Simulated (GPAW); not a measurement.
# carbon nanotube (4, 4); an Fe atom over a ring: current against bias, fitted and tested on a withheld row

System: carbon nanotube (4, 4); an Fe atom over a ring, 192 C and 1 Fe in the cell. Cell as run: a = 13.424, b = 13.424, c = 29.514 Å, angles 90.0, 90.0, 90.0°, 193 atoms. From the study “A carbon nanotube (4, 4); an Fe atom over a ring: transmission at several levels”.

Method: GPAW LCAO, PAW setups; Landauer transmission from Green's functions with principal layers (ASE), zero bias; GPAW LCAO, PAW setups; Landauer transmission from Green's functions with principal layers (ASE), zero bias (GPAW 26.7.0). Settings shared by all rows: szp(dzp) basis, PBE, grid spacing 0.18 Å, smearing width 0.1 eV, energies (-2, 2, 0.05) eV, broadening 0.0001 eV, 1×1×3 SCF mesh, 15 k-points along the leads, period 7.37854 Å, temperature 300 K, collinear spin, repeats 2, starting moments on C and Fe, summing to 5.5 μB. The geometry was built from estimated bond lengths and not relaxed, so the numbers describe this model structure. The currents use the zero-bias T(E) throughout, which holds only while the bias is small against the distance to the nearest feature. One magnetic start was tried; another order may lie lower.

Current through one cell, from the zero-bias transmission. not self-consistent under bias; the bias window is split evenly.

Results; the value marked ? is withheld:

```
bias (V)  current (μA)
     0.1          11.5
     0.2          23.3
     0.5          60.9
       1             ?
     1.5         200.4
       2         275.9
```

Fit the rows given and predict the current at bias = 1 V.

**Law.** With a transmission fixed at zero bias and a window split evenly, the current is odd in the bias: the first term is the conductance and the next ones follow the change of the transmission across the window. In symbols, I = c1 V + c3 V³ + c5 V⁵, with current in μA.

**Fit.** Least squares on 5 rows gives c1 = 118.95, c3 = 8.7936 and c5 = -1.011.

```
bias (V)  computed     fit  computed − fit
     0.1      11.5   11.90           -0.40
     0.2      23.3   23.86           -0.56
     0.5      60.9   60.54            0.36
     1.5     200.4  200.43           -0.03
       2     275.9  275.90            0.00
```

In this fit the linear term is a conductance of 1.54 G₀ (G₀ = 77.48 μS).

**Prediction.** At bias = 1 V the law predicts 126.73 μA. The computed value is 129.2 μA, 2.47 above the prediction (1.9 % of it). The row lies between fitted rows, so this is an interpolation. The miss is 7.1 times the rms residual of the fit, 0.35.

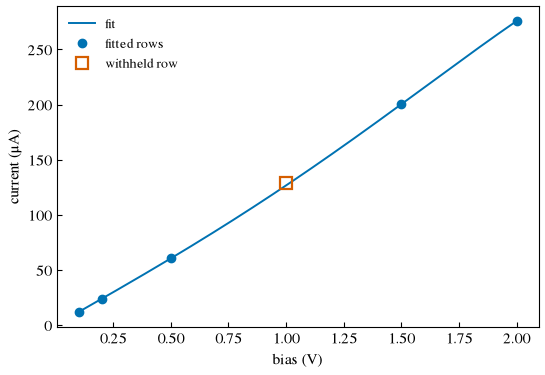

The rows, the fitted law and the withheld row.

Cost of the run (GPAW, transmission, PBE, LCAO, spin-polarised, FeC192, 193 atoms, k-mesh 1×1×3, basis szp(dzp), transverse mesh 1×1): 2 h of wall time on 1 thread of Intel Xeon Platinum 8259CL at 2.50GHz (Skylake/Cascade Lake), shared host.

[Logs are printed without paths, hosts, clocks, repeated set-up lines and the standing remarks that a program may print on its own settings, such as how far it seeks lower states.]

[Hosts, paths, dates, database ids (printed as entryN), source tags and the programs' standing remarks are cut or masked in the printed files.]
